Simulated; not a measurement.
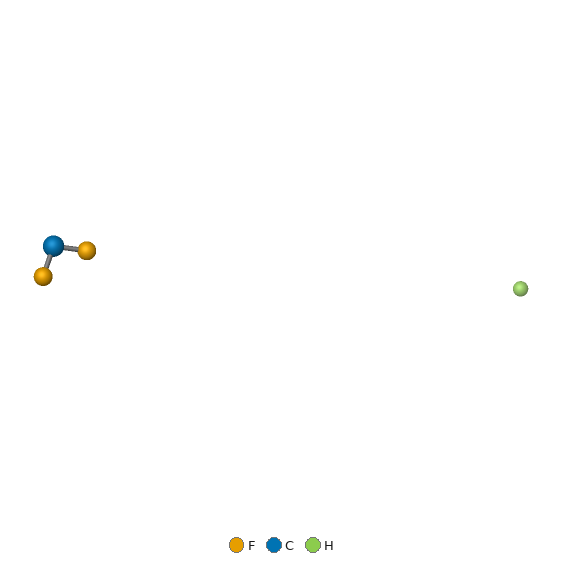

Charge −1, singlet. Computed geometry: PBE0-D4/def2-TZVPD optimisation. No frequency run is at hand to confirm it as a minimum. Level of theory: RHF-CCSD(T), frozen core/def2-TZVPPD.

Estimate the T1 diagnostic.

0.018.

The CCSD(T)/def2-TZVPPD run behind this (4 atoms in its input) needed 9.5 s of wall time on 2 threads of AMD EPYC 7B13. The host was shared, and the program was a development build.
